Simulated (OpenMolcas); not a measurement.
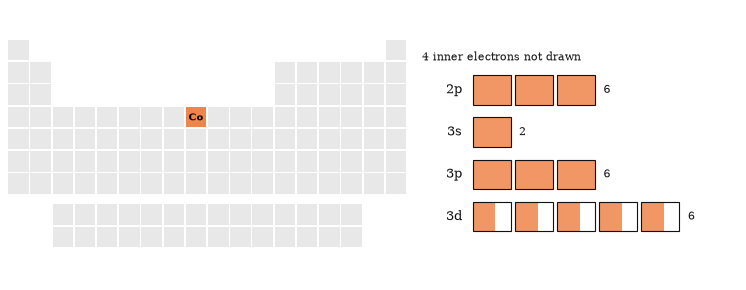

Left, the place of cobalt in the periodic table; right, the outer shells of the leading configuration of the lowest level: a box for each of the 2l + 1 orbitals, shaded by the share of the shell that is filled, with the electron count at the right.

# Multiconfigurational calculation for Co³⁺ complex (part 1 of 2)

System: Co³⁺ with 6 ligands (F; octahedron, 1.804 Å), embedded in Cs2GeF6 by model potentials and point charges, whose field is part of the energies.
Method: state-averaged CASSCF, active space 6 electrons in the shell 3d, basis ANO-RCC-VTZP on the metal and ANO-RCC-VDZP on the ligands, DKH2 scalar Hamiltonian, spin-orbit coupling by RASSI with atomic mean-field integrals (OpenMolcas).

## The input
```
&GATEWAY
Basis set
Co.ANO-RCC-VTZP.
Co1 0.0 0.0 0.0 Angstrom
End of basis
Basis set
F.ANO-RCC-VDZP.
L1 1.804000 0.000000 0.000000 Angstrom
L2 0.000000 1.804000 0.000000 Angstrom
L3 0.000000 0.000000 1.804000 Angstrom
End of basis
Basis set
Cs.EMB-AIMP.Seijo.0s.0s.ECP.Cs2GeF6.
PseudoCharge
* 16 symmetry-unique lattice sites within 7.6 angstrom
End of basis
Basis set
F.EMB-AIMP.Seijo.0s.0s.ECP.Cs2GeF6.
PseudoCharge
* 27 symmetry-unique lattice sites within 7.6 angstrom
End of basis
Basis set
Ge.EMB-AIMP.Seijo.0s.0s.ECP.Cs2GeF6.
PseudoCharge
* 6 symmetry-unique lattice sites within 7.6 angstrom
End of basis
Symmetry
XYZ
AngMom=0.0 0.0 0.0
AMFI
RICD
XField
1358 Angstrom 0
* Evjen-weighted lattice charges
&SEWARD
&RASSCF
FileOrb=start.orb
Symmetry=1
Spin=5
nActEl=6 0 0
Inactive=18 21
Ras2=5 0
CIRoot=5 5 1
SDav=5
CIMx=300
Iter=150 100
PrWF=0.3
OrbListing=Nothing
MaxOrb=0
LevShft=1.0
>>> COPY $Project.JobIph JOB001
&RASSCF
FileOrb=start.orb
Symmetry=1
Spin=3
nActEl=6 0 0
Inactive=18 21
Ras2=5 0
CIRoot=45 45 1
SDav=45
CIMx=300
Iter=150 100
PrWF=0.3
OrbListing=Nothing
MaxOrb=0
LevShft=1.0
>>> COPY $Project.JobIph JOB002
&RASSCF
FileOrb=start.orb
Symmetry=1
Spin=1
nActEl=6 0 0
Inactive=18 21
Ras2=5 0
CIRoot=50 50 1
SDav=50
CIMx=300
Iter=150 100
PrWF=0.3
OrbListing=Nothing
MaxOrb=0
LevShft=1.0
>>> COPY $Project.JobIph JOB003
&RASSI
NrOfJobIphs=3 5 45 50
1 2 3 4 5
1 2 3 4 5 6 7 8 9 10 11 12 13 14 15 16 17 18 19 20 21 22 23 24 25 26 27
28 29 30 31 32 33 34 35 36 37 38 39 40 41 42 43 44 45
1 2 3 4 5 6 7 8 9 10 11 12 13 14 15 16 17 18 19 20 21 22 23 24 25 26 27
28 29 30 31 32 33 34 35 36 37 38 39 40 41 42 43 44 45 46 47 48 49 50
IphNames
JOB001
JOB002
JOB003
EJob
SpinOrbit
DIPRint=1.0
SOCoupling=1000.0
Subsets=2
Property=9
'ANGMOM' 1 'ANGMOM' 2 'ANGMOM' 3 'MLTPL  1' 1 'MLTPL  1' 2 'MLTPL  1' 3
'AMFI' 1 'AMFI' 2 'AMFI' 3
SOProperty=3
'ANGMOM' 1 'ANGMOM' 2 'ANGMOM' 3
```

The file start.orb holds starting orbitals from an earlier step. A driver script formed the levels outside the program, from RASSI's spin-orbit matrix and the active-space energies, averaged over the components of each term or state.

Hardware: 1 thread of Arm Neoverse V1, 24 GiB of memory available, shared host.

Run as:
```bash
OMP_NUM_THREADS=1 MOLCAS_MEM=2457 MOLCAS_PROJECT=a pymolcas a.inp > a.log  # once for each step of the input, in one work folder
```

## The program's output (extracts)
```
--- SEWARD ---
Basis set label: CO.ANO-RCC...6S5P3D2F1G.

      Electronic valence basis set:
      ------------------
      Associated Effective Charge  27.000000 au
      Associated Actual Charge     27.000000 au
      Nuclear Model: Point charge

      Shell  nPrim  nBasis  Cartesian Spherical Contaminant
         s      21       6        X
         p      15       5        X
         d      10       3                 X
         f       6       2                 X
         g       4       1                 X
                  Relativistic Douglas-Kroll-Hess integrals:
                    - DKH order of Hamiltonian: 2
                    - DKH order of Properties : 0
                  Atomic mean-field integrals
--- RASSCF ---
Wave function specifications:
      -----------------------------

      Number of closed shell electrons          78
      Number of electrons in active shells       6
      Max number of holes in RAS1 space          0
      Max nr of electrons in RAS3 space          0
      Number of inactive orbitals               39
      Number of active orbitals                  5
      Number of secondary orbitals              99
      Spin quantum number                      2.0
      State symmetry                             1
Orbital specifications:
      -----------------------

      Symmetry species                           1   2
                                                ag  au
      Frozen orbitals                            0   0
      Inactive orbitals                         18  21
      Active orbitals                            5   0
      RAS1 orbitals                              0   0
      RAS2 orbitals                              5   0
      RAS3 orbitals                              0   0
      Secondary orbitals                        49  50
      Deleted orbitals                           0   0
      Number of basis functions                 72  71
      Number of CSFs                             5
      Number of root(s) required                 5
      Iter CI   SX   CI       RASSCF       Energy    max ROT     max BLB   max BLB  Level Ln srch  Step   QN
          iter iter root      energy       change     param      element    value   shift minimum  type update
 Nr of preliminary CI iterations:   1
      Total energies have been shifted. Add                -1000.00 au
        1   1   13    0  -988.76341885    0.00E+00  -8.47E-02   21  27 1  4.53E-01*  1.44   0.00    SX    NO
        2   1   14    0  -989.70153887   -9.38E-01* -7.60E-02    5  33 2  1.20E-01*  0.97   0.00    SX    NO
        3   1   13    0  -989.82495732   -1.23E-01* -3.21E-02    4  32 2  4.54E-02*  0.83   0.00    SX    NO
        4   1   12    0  -989.83869546   -1.37E-02* -1.39E-02   21  24 2  1.57E-02*  0.80   0.00    SX    NO
        5   1   11    0  -989.84102507   -2.33E-03* -1.04E-02   21  24 2  7.86E-03*  0.79   1.78    LS   YES
        6   1   11    0  -989.84157866   -5.54E-04* -1.35E-03   19  25 1 -3.63E-03*  0.78   1.05    QN   YES
        7   1   10    0  -989.84166656   -8.79E-05*  1.13E-03    6  34 2 -2.46E-03*  0.79   1.52    QN   YES
        8   1    9    0  -989.84168962   -2.31E-05*  2.37E-04    4  32 2  1.13E-03*  0.79   0.99    QN   YES
        9   1    8    0  -989.84169118   -1.56E-06* -1.27E-04   20  26 1  2.09E-04*  0.79   1.37    QN   YES
       10   1    8    0  -989.84169154   -3.57E-07* -2.63E-05    6  44 2  7.76E-05   0.79   1.20    QN   YES
       11   1    7    0  -989.84169157   -2.61E-08*  8.05E-06    4  42 2  2.34E-05   0.79   1.24    QN   YES
       12   1    5    0  -989.84169157   -3.13E-09   3.60E-06   21  27 1 -6.97E-06   0.79   1.30    QN   YES
      Convergence after 12 iterations
       13   1    5    0  -989.84169157   -4.52E-10   3.60E-06    6  44 2 -2.96E-06   0.79   1.30    QN   YES
      Natural orbitals and occupation numbers for root  1
      sym 1:   1.000000   2.000000   1.000000   1.000000   1.000000
      Natural orbitals and occupation numbers for root  2
      sym 1:   1.000000   1.000000   1.000000   2.000000   1.000000
      Natural orbitals and occupation numbers for root  3
      sym 1:   2.000000   1.000000   1.000000   1.000000   1.000000
::    RASSCF root number  1 Total energy:  -1989.86838805
::    RASSCF root number  2 Total energy:  -1989.86838805
::    RASSCF root number  3 Total energy:  -1989.86838805
::    RASSCF root number  4 Total energy:  -1989.80164686
::    RASSCF root number  5 Total energy:  -1989.80164686
--- RASSCF ---
Wave function specifications:
      -----------------------------

      Number of closed shell electrons          78
      Number of electrons in active shells       6
      Max number of holes in RAS1 space          0
      Max nr of electrons in RAS3 space          0
      Number of inactive orbitals               39
      Number of active orbitals                  5
      Number of secondary orbitals              99
      Spin quantum number                      1.0
      State symmetry                             1
Orbital specifications:
      -----------------------

      Symmetry species                           1   2
                                                ag  au
      Frozen orbitals                            0   0
      Inactive orbitals                         18  21
      Active orbitals                            5   0
      RAS1 orbitals                              0   0
      RAS2 orbitals                              5   0
      RAS3 orbitals                              0   0
      Secondary orbitals                        49  50
      Deleted orbitals                           0   0
      Number of basis functions                 72  71
      Number of CSFs                            45
      Number of root(s) required                45
      Iter CI   SX   CI       RASSCF       Energy    max ROT     max BLB   max BLB  Level Ln srch  Step   QN
          iter iter root      energy       change     param      element    value   shift minimum  type update
 Nr of preliminary CI iterations:   1
      Total energies have been shifted. Add                -1000.00 au
        1   1   10    0  -989.67632517    0.00E+00   1.28E-02   20  26 1 -2.05E-02*  0.82   0.00    SX    NO
        2   1   11    0  -989.67829858   -1.97E-03* -8.21E-03    7  34 2 -8.03E-03*  0.82   0.00    SX    NO
        3   1   10    0  -989.67879927   -5.01E-04*  3.67E-03   20  26 1 -4.71E-03*  0.81   0.00    SX    NO
        4   1   10    0  -989.67893896   -1.40E-04* -2.35E-03   11  21 1  2.13E-03*  0.81   0.00    SX    NO
        5   1    9    0  -989.67897924   -4.03E-05* -2.49E-03   20  26 1 -1.21E-03*  0.81   2.07    LS   YES
        6   1    9    0  -989.67899319   -1.39E-05* -3.85E-04    9  32 2  2.03E-03*  0.81   0.97    QN   YES
        7   1    8    0  -989.67899602   -2.83E-06* -1.15E-04    7  34 2 -5.72E-04*  0.81   0.76    QN   YES
        8   1    7    0  -989.67899644   -4.14E-07* -4.23E-05   10  24 1 -1.31E-04*  0.81   1.15    QN   YES
        9   1    7    0  -989.67899647   -3.59E-08*  3.86E-05   10  24 1 -6.68E-05   0.81   1.70    QN   YES
       10   1    5    0  -989.67899649   -1.07E-08* -3.76E-06   11  33 1 -7.99E-06   0.81   1.08    QN   YES
       11   1    5    0  -989.67899649   -4.40E-10   2.16E-06   10  45 1  4.50E-06   0.81   1.56    QN   YES
      Convergence after 11 iterations
       12   1    5    0  -989.67899649   -1.11E-10   2.16E-06   10  24 1  1.74E-06   0.81   1.56    QN   YES
      Natural orbitals and occupation numbers for root  1
      sym 1:   1.949126   1.949186   0.038364   1.033916   1.029408
      Natural orbitals and occupation numbers for root  2
      sym 1:   1.949124   0.038366   1.033918   1.949186   1.029406
      Natural orbitals and occupation numbers for root  3
      sym 1:   1.949185   1.033859   1.029471   1.949183   0.038302
::    RASSCF root number  1 Total energy:  -1989.81633618
::    RASSCF root number  2 Total energy:  -1989.81633618
::    RASSCF root number  3 Total energy:  -1989.81633618
::    RASSCF root number  4 Total energy:  -1989.79123444
::    RASSCF root number  5 Total energy:  -1989.79123444
::    RASSCF root number  6 Total energy:  -1989.79123444
::    RASSCF root number  7 Total energy:  -1989.75741638
::    RASSCF root number  8 Total energy:  -1989.75741638
::    RASSCF root number  9 Total energy:  -1989.75741638
::    RASSCF root number 10 Total energy:  -1989.74806424
::    RASSCF root number 11 Total energy:  -1989.74806424
::    RASSCF root number 12 Total energy:  -1989.74806424
::    RASSCF root number 13 Total energy:  -1989.73553883
::    RASSCF root number 14 Total energy:  -1989.73553883
::    RASSCF root number 15 Total energy:  -1989.73553883
::    RASSCF root number 16 Total energy:  -1989.73519176
::    RASSCF root number 17 Total energy:  -1989.73519176
::    RASSCF root number 18 Total energy:  -1989.71134378
::    RASSCF root number 19 Total energy:  -1989.71134378
::    RASSCF root number 20 Total energy:  -1989.71134378
::    RASSCF root number 21 Total energy:  -1989.69691156
::    RASSCF root number 22 Total energy:  -1989.68594649
::    RASSCF root number 23 Total energy:  -1989.68594649
::    RASSCF root number 24 Total energy:  -1989.68471059
::    RASSCF root number 25 Total energy:  -1989.68471059
::    RASSCF root number 26 Total energy:  -1989.68471059
::    RASSCF root number 27 Total energy:  -1989.66630216
::    RASSCF root number 28 Total energy:  -1989.66630216
::    RASSCF root number 29 Total energy:  -1989.66630216
::    RASSCF root number 30 Total energy:  -1989.66566068
--- RASSCF ---
Wave function specifications:
      -----------------------------

      Number of closed shell electrons          78
      Number of electrons in active shells       6
      Max number of holes in RAS1 space          0
      Max nr of electrons in RAS3 space          0
      Number of inactive orbitals               39
      Number of active orbitals                  5
      Number of secondary orbitals              99
      Spin quantum number                      0.0
      State symmetry                             1
Orbital specifications:
      -----------------------

      Symmetry species                           1   2
                                                ag  au
      Frozen orbitals                            0   0
      Inactive orbitals                         18  21
      Active orbitals                            5   0
      RAS1 orbitals                              0   0
      RAS2 orbitals                              5   0
      RAS3 orbitals                              0   0
      Secondary orbitals                        49  50
      Deleted orbitals                           0   0
      Number of basis functions                 72  71
      Number of CSFs                            50
      Number of root(s) required                50
      Iter CI   SX   CI       RASSCF       Energy    max ROT     max BLB   max BLB  Level Ln srch  Step   QN
          iter iter root      energy       change     param      element    value   shift minimum  type update
 Nr of preliminary CI iterations:   1
      Total energies have been shifted. Add                -1000.00 au
        1   1    9    0  -989.59906428    0.00E+00   5.83E-03   19  28 1 -7.74E-03*  0.81   0.00    SX    NO
        2   1   10    0  -989.59961606   -5.52E-04* -3.66E-03    7  34 2 -3.33E-03*  0.81   0.00    SX    NO
        3   1   10    0  -989.59976791   -1.52E-04*  1.68E-03   19  28 1 -1.94E-03*  0.80   0.00    SX    NO
        4   1    9    0  -989.59981318   -4.53E-05* -1.07E-03   12  23 1  9.66E-04*  0.80   0.00    SX    NO
        5   1    9    0  -989.59982709   -1.39E-05* -1.26E-03   19  28 1 -5.37E-04*  0.80   2.18    LS   YES
        6   1    9    0  -989.59983263   -5.54E-06* -1.48E-04    8  32 2  1.07E-03*  0.80   0.97    QN   YES
        7   1    8    0  -989.59983338   -7.51E-07*  5.12E-05    7  34 2 -3.53E-04*  0.80   0.74    QN   YES
        8   1    7    0  -989.59983354   -1.56E-07* -2.82E-05   10  24 1 -8.54E-05   0.80   1.12    QN   YES
        9   1    6    0  -989.59983355   -1.41E-08*  2.57E-05   10  24 1 -4.39E-05   0.80   1.69    QN   YES
       10   1    5    0  -989.59983356   -4.18E-09   2.55E-06   23  29 1 -5.55E-06   0.80   1.08    QN   YES
      Convergence after 10 iterations
       11   1    5    0  -989.59983356   -1.56E-10   2.55E-06   10  45 1  2.10E-06   0.80   1.08    QN   YES
      Natural orbitals and occupation numbers for root  1
      sym 1:   1.969688   0.045468   1.969688   1.969688   0.045468
      Natural orbitals and occupation numbers for root  2
      sym 1:   1.973477   1.978065   0.042865   1.008421   0.997172
      Natural orbitals and occupation numbers for root  3
      sym 1:   1.978065   0.042864   1.973478   1.008419   0.997174
::    RASSCF root number  1 Total energy:  -1989.82562499
::    RASSCF root number  2 Total energy:  -1989.76948348
::    RASSCF root number  3 Total energy:  -1989.76948348
::    RASSCF root number  4 Total energy:  -1989.76948348
::    RASSCF root number  5 Total energy:  -1989.72373381
::    RASSCF root number  6 Total energy:  -1989.72373381
::    RASSCF root number  7 Total energy:  -1989.72373381
::    RASSCF root number  8 Total energy:  -1989.70173363
::    RASSCF root number  9 Total energy:  -1989.70173363
::    RASSCF root number 10 Total energy:  -1989.69498324
::    RASSCF root number 11 Total energy:  -1989.69356194
::    RASSCF root number 12 Total energy:  -1989.69356194
::    RASSCF root number 13 Total energy:  -1989.69356194
::    RASSCF root number 14 Total energy:  -1989.67328068
::    RASSCF root number 15 Total energy:  -1989.67328068
::    RASSCF root number 16 Total energy:  -1989.67328068
::    RASSCF root number 17 Total energy:  -1989.66871050
::    RASSCF root number 18 Total energy:  -1989.65264614
::    RASSCF root number 19 Total energy:  -1989.65264614
::    RASSCF root number 20 Total energy:  -1989.65264614
::    RASSCF root number 21 Total energy:  -1989.63774346
::    RASSCF root number 22 Total energy:  -1989.63774346
::    RASSCF root number 23 Total energy:  -1989.63267129
::    RASSCF root number 24 Total energy:  -1989.63267129
::    RASSCF root number 25 Total energy:  -1989.63267129
::    RASSCF root number 26 Total energy:  -1989.60756648
::    RASSCF root number 27 Total energy:  -1989.60100750
::    RASSCF root number 28 Total energy:  -1989.59944313
::    RASSCF root number 29 Total energy:  -1989.59944313
::    RASSCF root number 30 Total energy:  -1989.58556608
```

(Continued in part 2.) Outcome of the run: converged.

Cost: the OpenMolcas run behind this (15 atoms in its input) took 50 s (wall time) on one thread of Arm Neoverse V1. The machine was shared with other jobs.
